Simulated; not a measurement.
## Single-point calculation of PtS

The run: single-point calculation of PtS (6 atoms in the cell). Method and program: DFT PBE, scalar-relativistic, plane waves, PAW, spin-polarised.

The structure was made by swapping elements on the sites of another compound; it need not be a known phase. It belongs to a series of runs on one base structure; here: cinnabar type (P3_221, No. 154). Figures and captions count atoms from 1; the log counts them from 0 in places.

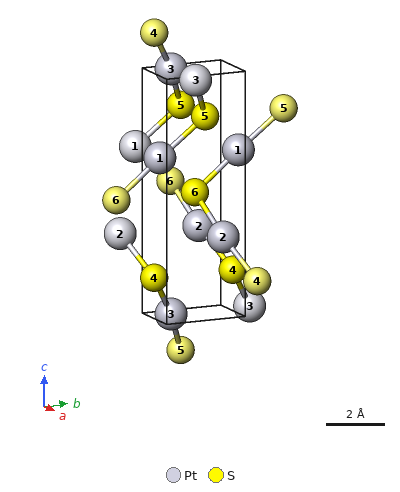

**Figure 1.** The input geometry (ball-and-stick view of the cell of the calculation, seen slightly off an axis; neighbours outside the cell are drawn fainter; atoms are numbered from 1 in the order of the input).

The input
```yaml
crystal:
  lattice:
    - [3.7487316435, 0.0, 0.0]
    - [-1.8743658218, 3.2464968353, 0.0]
    - [0.0, 0.0, 8.5881636197]
  atoms:
    - { symbol: Pt, position: [0.7198, 0.0, 0.6666666667], spin: 1.0 }
    - { symbol: Pt, position: [0.0, 0.7198, 0.3333333333], spin: 1.0 }
    - { symbol: Pt, position: [0.2802, 0.2802, 0.0], spin: 1.0 }
    - { symbol: S, position: [0.4889, 0.0, 0.1666666667] }
    - { symbol: S, position: [0.0, 0.4889, 0.8333333333] }
    - { symbol: S, position: [0.5111, 0.5111, 0.5] }
basis:
  ecutwfc: 420
kpoints:
  mp_grid: { grid: [6, 6, 2] }
hamiltonian:
  xc: pbe
scf:
  occupations: { method: gaussian, width: 0.1 }
  lower_state_search: "off"
output:
  forces: true
  stress: true
  eigenvalues: true
  populations: true
magnetization:
  spin_polarized: true
```

Run on 1 thread of INTEL XEON PLATINUM @ 2.30GHz (Emerald Rapids), 24 GiB of memory available, shared host.

Command:
```bash
dft run input.yaml --threads 1 --pin off --max-ram 2560MiB --backend cpu --events-out ev --progress --plain --runs-dir out
```

Output
```
Engine: dft, x86_64-unknown-linux-gnu
Pseudopotentials: kind: paw
Pseudopotential: Pt, paw, valence charge 18, recommended cutoff 420 eV (normal), Pt.paw
Pseudopotential: S, paw, valence charge 6, recommended cutoff 420 eV (normal), S.paw
Functional definition: PBE
  parameter kappa = 0.804
  parameter beta = 0.06672455060314922
  exchange = pbe_x(kappa = kappa, mu = beta*pi^2/3)
  correlation = pbe_c(beta = beta)
Crystal: 6 atoms, lattice volume = 104.520 Å³
Basis set: ecut = 420 eV, 2057 PW (Γ), exchange–correlation on 54×54×120 points (8 copies of the dense FFT grid, shifted against one another)
Bands: 45, of which v1, the nominal top of the filled ones, is band 36 counted from 1 (35 counted from 0)
Symmetry: 6 space group operations
Space group: P3221 (ITA 154), of the structure as read, at distance tolerance 4.7e-5 Å
Magnetic group: BNS 154.41 (UNI 1271), of the structure as read, at distance tolerance 4.7e-5 Å
k-points: 14 of 72 (time reversal used)
Non-local potential: Pt, projectors of the file, l = 0: 3, l = 1: 2, l = 2: 2, l = 3: 1
Non-local potential: S, projectors of the file, l = 0: 2, l = 1: 2, l = 2: 2
PAW form: soft (Blöchl's): semilocal exchange-correlation on the pseudo side does not see the compensation charge
PAW one-centre angular grid: Pt, 590 points (default); XC on 64 Gauss nodes
PAW one-centre angular grid: S, 110 points (default); XC on 64 Gauss nodes
Initial density: superposition of atomic densities (chi_scale 0.1, normalization cell)
Starting moments: Σ|m| = 3 μB on 3 of 6 sites
Initial wavefunctions: pseudopotential atomic-orbital guess
Functional: x = pbe(κ = 0.804, μ = 0.2195149727645171), c = pbe(β = 0.06672455060314922)
SCF iter   1: F=—  HF=-40273.925269 eV  |F-HF|=—  |Δ(HF+E_count)|=         —  Δρ=6.19e-2 (↑6.19e-2 ↓2.98e-2)  dr2=5.04e0  dr2_m=1.11e0  M=0.630 μB ∫|m|=0.675 μB  β_m=0.30  ethr=3.10e-3  ⟨swp⟩=6.0  Hψ=4824  notcnv=0  defer=2
preconditioner: auto → Kerker (q_TF=auto, 2.564 Å⁻¹)  [metal: Δε(μ)=0.008 eV  Ē_g=8.914 eV  σ=0.100 eV  W_gap=0.04  n_scr=36 (ndim 8)  ℏωp=25.2 eV  f_vac=0.000  D(μ)=4.06/eV (n_scr^D=36)]
spin=Collinear: Kerker preconditioning applied to the charge; magnetization (m = ρ↑ − ρ↓) channel mixes plain (no charge-response kernel on spin).
SCF iter   2: F=—  HF=-40273.222380 eV  |F-HF|=—  |Δ(HF+E_count)|=   7.03e-1  Δρ=4.03e-2 (↑4.03e-2 ↓2.43e-2)  dr2=1.37e0  dr2_m=6.50e-1  M=0.425 μB ∫|m|=0.472 μB  β_m=0.30  ethr=3.10e-3  ⟨swp⟩=2.4  Hψ=1922  notcnv=0  defer=68
SCF iter   3: F=—  HF=-40273.004857 eV  |F-HF|=—  |Δ(HF+E_count)|=   2.18e-1  Δρ=2.24e-2 (↑1.97e-2 ↓2.24e-2)  dr2=9.73e-2  dr2_m=3.66e-1  M=0.320 μB ∫|m|=0.351 μB  β_m=0.30  ethr=1.90e-3  ⟨swp⟩=2.0  Hψ=1963  notcnv=0  defer=68
SCF iter   4: F=—  HF=-40273.048833 eV  |F-HF|=—  |Δ(HF+E_count)|=   4.40e-2  Δρ=1.52e-2 (↑1.39e-2 ↓1.52e-2)  dr2=5.23e-3  dr2_m=2.03e-1  M=0.254 μB ∫|m|=0.278 μB  β_m=0.30  ethr=1.35e-4  ⟨swp⟩=2.0  Hψ=2222  notcnv=0  defer=68
SCF iter   5: F=—  HF=-40273.075219 eV  |F-HF|=—  |Δ(HF+E_count)|=   2.64e-2  Δρ=1.09e-2 (↑1.09e-2 ↓1.09e-2)  dr2=9.80e-4  dr2_m=1.13e-1  M=0.199 μB ∫|m|=0.219 μB  β_m=0.30  ethr=7.26e-6  ⟨swp⟩=1.5  Hψ=1492  notcnv=0  defer=68
SCF iter   6: F=—  HF=-40273.090985 eV  |F-HF|=—  |Δ(HF+E_count)|=   1.58e-2  Δρ=8.21e-3 (↑8.21e-3 ↓8.11e-3)  dr2=9.11e-5  dr2_m=6.38e-2  M=0.157 μB ∫|m|=0.173 μB  β_m=0.30  ethr=1.36e-6  ⟨swp⟩=2.0  Hψ=2193  notcnv=0  defer=68
SCF iter   7: F=—  HF=-40273.099836 eV  |F-HF|=—  |Δ(HF+E_count)|=   8.85e-3  Δρ=6.15e-3 (↑6.14e-3 ↓6.15e-3)  dr2=4.67e-5  dr2_m=3.61e-2  M=0.123 μB ∫|m|=0.136 μB  β_m=0.30  ethr=1.27e-7  ⟨swp⟩=2.4  Hψ=2281  notcnv=0  defer=68
Mixer restart at iter 7: flushing history
spin-set hold released at iteration 7 (site moments contracting): the magnetisation degrees of freedom join the quasi-Newton model from the next iteration; the mixer history was flushed
SCF iter   8: F=—  HF=-40273.104981 eV  |F-HF|=—  |Δ(HF+E_count)|=   5.14e-3  Δρ=4.64e-3 (↑4.63e-3 ↓4.64e-3)  dr2=3.52e-5  dr2_m=2.06e-2  M=0.096 μB ∫|m|=0.107 μB  β_m=0.65  ethr=6.49e-8  ⟨swp⟩=2.1  Hψ=2064  notcnv=0  defer=68
SCF iter   9: F=—  HF=-40273.112281 eV  |F-HF|=—  |Δ(HF+E_count)|=   7.30e-3  Δρ=2.40e-4 (↑2.40e-4 ↓2.37e-4)  dr2=2.93e-6  dr2_m=5.40e-5  M=0.009 μB ∫|m|=0.011 μB  β_m=0.82  ethr=4.89e-8  ⟨swp⟩=3.1  Hψ=2810  notcnv=0  defer=68
SCF iter  10: F=—  HF=-40273.112335 eV  |F-HF|=—  |Δ(HF+E_count)|=   5.41e-5  Δρ=8.83e-5 (↑8.83e-5 ↓8.72e-5)  dr2=8.40e-7  dr2_m=7.24e-6  M=0.004 μB ∫|m|=0.004 μB  β_m=0.91  ethr=4.07e-9  ⟨swp⟩=2.0  Hψ=2202  notcnv=0  defer=68
iter 11 did not close the SCF: its close was put off for a magnetic moment that had not settled (scf_convergence_deferred on its scf_iter line)
SCF iter  11: F=-40273.112344 eV  HF=-40273.112344 eV  |F-HF|=5.87e-8  |Δ(HF+E_count)|=   8.90e-6  Δρ=7.30e-6 (↑7.30e-6 ↓6.79e-6)  dr2=7.37e-8  dr2_m=3.54e-8  M=0.000 μB ∫|m|=0.000 μB  β_m=0.96  ethr=1.39e-10  ⟨swp⟩=8.0  Hψ=6321  notcnv=0
iter 12 did not close the SCF: its close was put off for a magnetic moment that had not settled (scf_convergence_deferred on its scf_iter line)
SCF iter  12: F=-40273.112344 eV  HF=-40273.112344 eV  |F-HF|=1.77e-9  |Δ(HF+E_count)|=   8.17e-8  Δρ=1.25e-6 (↑1.17e-6 ↓1.25e-6)  dr2=6.16e-9  dr2_m=3.74e-10  M=-0.000 μB ∫|m|=0.000 μB  β_m=0.98  ethr=1.02e-10  ⟨swp⟩=2.0  Hψ=4152  notcnv=0
SCF iter  13: F=-40273.112344 eV  HF=-40273.112344 eV  |F-HF|=1.89e-10  |Δ(HF+E_count)|=   2.70e-9  Δρ=4.51e-7 (↑3.39e-7 ↓4.51e-7)  dr2=7.27e-10  dr2_m=3.91e-11  M=-0.000 μB ∫|m|=0.000 μB  ethr=8.55e-12  ⟨swp⟩=1.0  Hψ=3217  notcnv=0
WARN: the starting moments were not kept: the SCF closed with an absolute magnetisation of 8.9e-6 μB, where they sum to 3 μB in size (3 sites). That is at most 0.1 of that sum. Measured as dr2_m measures the in/out step, that magnetisation stands 6.7e-12 eV from none, at or under the dr2_threshold of 1.0e-7 eV: it is no larger than a step whose dr2_m would equal this threshold. The system may hold no moment; this SCF shows only that its start led to no more than that. To try another start: raise the starting moments (crystal.atoms[].spin, magnetization.per_species, magnetization.initial_magnetization, or on a non-collinear deck that types none of these the spinor_matrix: blocks that start its atoms; where the total moment is fixed, keep their sum and leave initial_magnetization as it is; typed ones take the place of any that the run laid by itself, positive ones on a crystal's lanthanoids without a Hubbard term where scf.initial_density.shell_occupations: [] is typed) or, if the notice of its spin-set hold's release reads "site moments contracting" or "site moments show no strong build", lengthen the hold (scf.mixing.spin_hold: { on: { confirm: 4 } }). Each may lead to a state that holds a moment. A second SCF, from the converged charge density, with the starting moments and any scf.initial_density.shell_occupations laid on it anew, would have followed, and was not run: the deck does not ask for one (magnetization.retry_lost_moments is false, the default). To let it run, set magnetization.retry_lost_moments: true and run the deck again, where that key's refused combinations let it; where memory then withholds it, that run's warning says so.
SCF 1 converged in 13 iterations: F = -40273.112344 eV  dr2 = 7.27e-10
  greatest PAW one-centre occupation: 1.000 electrons in one spin orbital (limit 2), on the Pt atom at site 0 (counted from 0), in its partial waves of l = 0
```

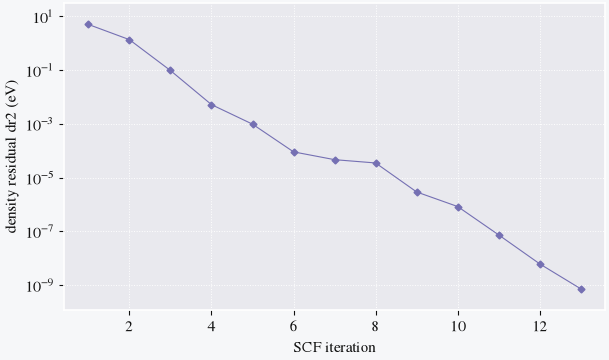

**Figure 2.** Convergence of the self-consistent field: density residual dr2 against the SCF iteration. The residual falls at every step.

```
SCF converged after 13 iterations
Magnetization: -0.0000 μB (36.0000 up, 36.0000 down)
Absolute magnetization: 0.0000 μB (∫|ρ↑−ρ↓|, with the PAW one-centre terms)
Spin contamination: 0.0000 ħ² per cell (⟨S²⟩ above its minimum at these occupations)
Per-site moments (μB) at R_I (Å): [(-2.5359571940648066e-7, 0.8833662862502843), (-2.5359571945508685e-7, 0.8833662862502843), (-2.5359571951493354e-7, 0.8833662862502843), (-1.223863710505528e-6, 0.8833662862502843), (-1.2238637105628724e-6, 0.8833662862502843), (-1.2238637103958368e-6, 0.8833662862502843)]
Free energy (F): -40273.112344 eV
Harris-Foulkes:  -40273.112344 eV  (|F-HF|=1.89e-10)
Internal energy: -40273.095539 eV  (E = F + TS)
E sigma→0 (E₀):  -40273.103941 eV
Entropy (-TS):   -0.016805 eV (-2.801 meV/atom)
Fermi energy:    13.695728 eV
--- Per-component energies (eV) ---
  E_band       = -781.189018
  E_kinetic    = 2248.624518
  E_local      = -6837.105720  (includes V_loc(G=0)·N_el)
  E_nonlocal   = 689.328272
  E_hartree    = 2588.847180
  E_xc         = -1078.689709
  E_vxc        = -1173.517931  (∫ρ·V_xc dr)
  E_paw        = -30166.286772  (= ΣΔE_a)
  E_vpaw       = -886.211426  (= ΣTr[D̂ρ^β])
  E_aug_tail   = 0.000618  (compensation charges beyond the density's cutoff)
  E_ewald      = -7717.813924
  E_smearing   = -0.016805  (= −TS)
  E_closure    = 0.000000  (closes the sum)
  Σ components = -40273.112344   (vs F -40273.112344, Δ=0.00e0)
--- Forces (eV/Å), atoms counted from 1 ---
  atom   1  Pt    -0.85086040    -0.00000000     0.00000000
  atom   2  Pt     0.42543020    -0.73686672    -0.00000000
  atom   3  Pt     0.42543020     0.73686672    -0.00000000
  atom   4  S      3.07813403     0.00000000     0.00000000
  atom   5  S     -1.53906701     2.66574226     0.00000000
  atom   6  S     -1.53906701    -2.66574226    -0.00000000
  max |Σ_I F_I| component: 4.44e-16 eV/Å
--- Stress (GPa, compression-positive) ---
       12.957740      -0.000000       0.000000
       -0.000000      12.957740       0.000000
        0.000000       0.000000      22.422355
  P = ⅓ Tr σ = 16.1126 GPa (161.126 kbar)
--- Band table (eV; the first three rows and the last of 28) ---
  k-point 0 ↑: bands = ["-84.4720", "-84.4715", "-84.4715", "-39.2360", "-39.2360", "-39.2192", "-38.5638", "-38.5638", "-38.5559", "-38.4853", "-38.4814", "-38.4814", "-1.8746", "-0.3720", "-0.3720", "6.5280", "6.5280", "7.5085", "7.5085", "7.5577", "8.4507", "9.7974", "10.0723", "10.0723", "10.6916", "10.6916", "11.0941", "11.0941", "11.5664", "11.5978", "11.7456", "11.8855", "11.8855", "11.9965", "11.9965", "14.0926", "14.5238", "15.4164", "15.4164", "18.5813", "18.5813", "18.8096", "20.3172", "21.2805", "21.2805"]
  k-point 1 ↑: bands = ["-84.4718", "-84.4718", "-84.4713", "-39.2417", "-39.2248", "-39.2248", "-38.5663", "-38.5586", "-38.5586", "-38.4840", "-38.4840", "-38.4801", "-1.4545", "-1.4545", "0.4325", "5.2191", "7.3110", "7.3110", "8.0797", "8.8320", "8.8320", "8.9723", "9.4113", "9.4113", "10.8090", "10.8090", "10.9216", "10.9641", "11.4299", "11.4299", "11.7276", "11.7276", "12.4516", "12.7560", "12.7560", "12.8473", "14.4450", "15.7014", "15.7014", "16.9291", "19.5195", "19.5195", "20.3099", "20.3099", "21.7827"]
  k-point 2 ↑: bands = ["-84.4719", "-84.4714", "-84.4714", "-39.2370", "-39.2366", "-39.2200", "-38.5643", "-38.5638", "-38.5570", "-38.4866", "-38.4830", "-38.4823", "-1.6584", "-0.3345", "-0.2655", "6.3686", "6.4881", "7.4095", "7.6735", "8.0253", "8.3608", "9.1643", "9.6928", "10.0661", "10.3057", "10.4753", "10.9400", "11.1737", "11.5648", "11.6664", "11.7996", "11.9624", "12.1399", "12.3165", "12.4875", "14.0012", "14.4201", "14.7461", "15.4279", "18.5357", "18.9464", "19.6427", "19.8663", "20.6516", "20.7919"]
  k-point 13 ↓: bands = ["-84.4716", "-84.4716", "-84.4713", "-39.2450", "-39.2284", "-39.2284", "-38.5645", "-38.5634", "-38.5634", "-38.4896", "-38.4896", "-38.4863", "-0.5177", "-0.5177", "0.1816", "6.0932", "6.8839", "6.8839", "8.0321", "8.0771", "8.0771", "8.2218", "8.7123", "8.7123", "11.1703", "11.2038", "11.2992", "11.2992", "11.6646", "11.6646", "12.0743", "12.0743", "12.0973", "12.9050", "12.9050", "13.1754", "13.1754", "13.3132", "15.0902", "18.2529", "19.3824", "19.3824", "19.8002", "20.1534", "20.1534"]
--- Löwdin populations: 6 sites ---
  site symbol       q [e]    m [muB]
     0     Pt     17.7164    -0.0000
     1     Pt     17.7164    -0.0000
     2     Pt     17.7164    -0.0000
     3      S      6.1151    -0.0000
     4      S      6.1151    -0.0000
     5      S      6.1151    -0.0000
  spilling = 0.007022 (of n_electrons = 72.000000)
```

File populations.tsv
```
# site	symbol	l	j	q_up	q_dn
# orbitals = lowdin
# n_electrons = 72.000000
# spilling = 0.007022
0	Pt	0_5S	-	0.991530	0.991530
0	Pt	0_6S	-	0.429338	0.429338
0	Pt	1_5P	-	2.997979	2.997979
0	Pt	2_5D	-	4.439341	4.439342
1	Pt	0_5S	-	0.991530	0.991530
1	Pt	0_6S	-	0.429338	0.429338
1	Pt	1_5P	-	2.997979	2.997979
1	Pt	2_5D	-	4.439341	4.439342
2	Pt	0_5S	-	0.991530	0.991530
2	Pt	0_6S	-	0.429338	0.429338
2	Pt	1_5P	-	2.997979	2.997979
2	Pt	2_5D	-	4.439341	4.439342
3	S	0_3S	-	0.896546	0.896546
3	S	1_3P	-	2.161004	2.161006
4	S	0_3S	-	0.896546	0.896546
4	S	1_3P	-	2.161004	2.161006
5	S	0_3S	-	0.896546	0.896546
5	S	1_3P	-	2.161004	2.161006
```

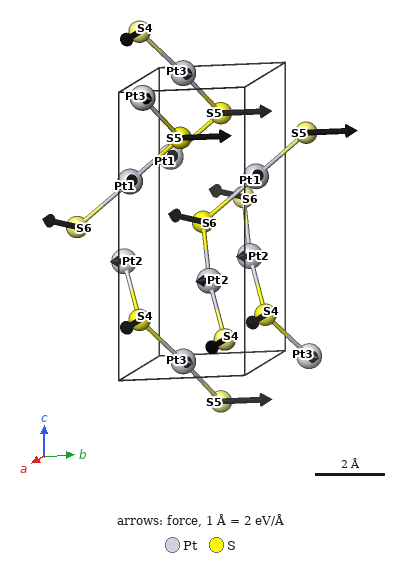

**Figure 3.** Forces on the atoms as black arrows (ball-and-stick view of the cell of the calculation, seen slightly off an axis; neighbours outside the cell are drawn fainter; atoms are numbered from 1 in the order of the input). The largest act on all 3 S atoms (3.08 eV/Å). The geometry is not a stationary point of this energy.

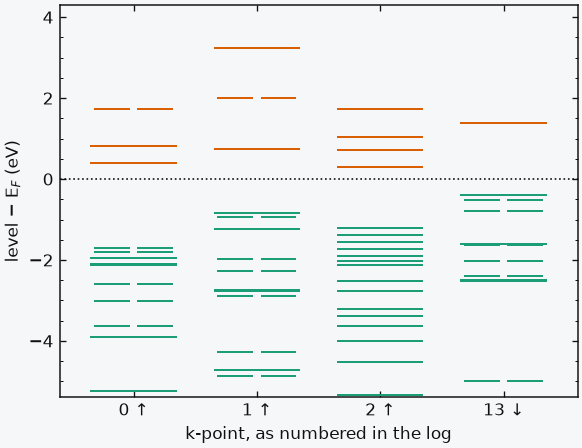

**Figure 4.** Kohn–Sham levels near the Fermi level (dotted) at the few k-points that the log prints; levels within 0.02 eV of each other stand side by side. The system is metallic on the full mesh.

Results in brief

```tsv
quantity	value
outcome	converged
space group (tolerance 0.01 Å)	P3₂21 (154)
electrons treated	72
free energy	−40273.1123 eV
Fermi energy	13.696 eV
gap on the k-point mesh	none (metallic)
net moment of the cell	0.00 μB
integrated absolute moment	0.00 μB
pressure	16.11 GPa
largest force (length of the vector)	3.078 eV/Å
wall time	9.4 s
peak memory	0.43 GiB
```

Remarks

Warnings of the run: some starting moments were not kept. Spin–orbit coupling is left out, which matters for Pt. The cell is under a pressure of 16.1 GPa at this level, so it is not at its equilibrium volume.
